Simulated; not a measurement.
# C2H8FMgN: the cost of one run

All numbers below are computed with an electronic-structure code (RKS PBE-D4/6-31G*).

### Step 1. Starting point

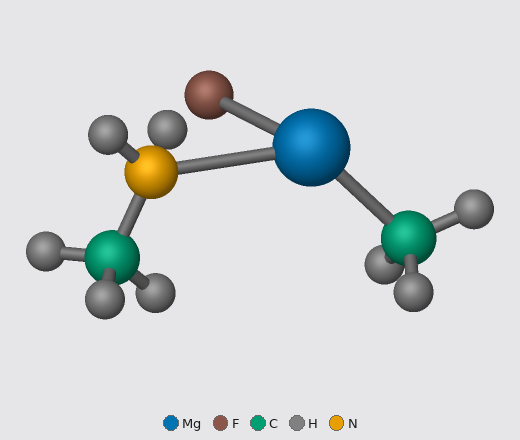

Start, viewed from a chosen angle; magnesium blue, fluorine brown, carbon teal, hydrogen grey, nitrogen amber.

Structure file:

```xyz
13

Mg    0.7869   -1.3329   -0.1162
F     1.7155    0.1207    1.4757
C     1.2238   -1.0273   -2.1364
H     0.5128    0.1669    1.5915
N    -0.7745   -0.1027    1.3590
C    -1.4140    1.1003    0.8676
H     1.9703   -1.7050   -2.5371
H     0.3168   -1.1026   -2.7285
H     1.6015   -0.0091   -2.1877
H    -1.1971   -0.3892    2.2354
H    -1.4455    1.8950    1.6287
H    -2.4483    0.9108    0.5418
H    -0.8482    1.4752    0.0063
```

### Step 2. Pulling towards end A

Springs on the bonds that form and break draw the guess towards this end; the thresholds are loose.

File input.yaml:

```yaml
crystal:
  periodic: [false, false, false]
  atoms:
    - { symbol: Mg, position_ang: [0.7869, -1.3329, -0.1162] }
    - { symbol: F, position_ang: [1.7155, 0.1207, 1.4757] }
    - { symbol: C, position_ang: [1.2238, -1.0273, -2.1364] }
    - { symbol: H, position_ang: [0.5128, 0.1669, 1.5915] }
    - { symbol: "N", position_ang: [-0.7745, -0.1027, 1.359] }
    - { symbol: C, position_ang: [-1.414, 1.1003, 0.8676] }
    - { symbol: H, position_ang: [1.9703, -1.705, -2.5371] }
    - { symbol: H, position_ang: [0.3168, -1.1026, -2.7285] }
    - { symbol: H, position_ang: [1.6015, -0.0091, -2.1877] }
    - { symbol: H, position_ang: [-1.1971, -0.3892, 2.2354] }
    - { symbol: H, position_ang: [-1.4455, 1.895, 1.6287] }
    - { symbol: H, position_ang: [-2.4483, 0.9108, 0.5418] }
    - { symbol: H, position_ang: [-0.8482, 1.4752, 0.0063] }
basis:
  gaussian: { orbitals: "6-31G*" }
hamiltonian:
  xc: pbe
  dispersion: d4
relax:
  f_tol: 0.15
  max_steps: 25
  restrain:
    - { distance: [0, 4], at: 3.42, k: 30.0 }
    - { distance: [3, 1], at: 2.18, k: 30.0 }
    - { distance: [0, 1], at: 1.98, k: 30.0 }
    - { distance: [3, 4], at: 1.02, k: 30.0 }
output:
  orbitals: {}
```

The run is started by

```console
$ dft run input.yaml --threads 2 --pin off --max-ram 3072MiB --backend cpu --events-out ev --progress --plain --runs-dir out
```

What time and memory should one allow on 2 threads of Intel Xeon 6975P-C (Granite Rapids), shared host?

About 15 s, with a peak of 0.18 GiB.
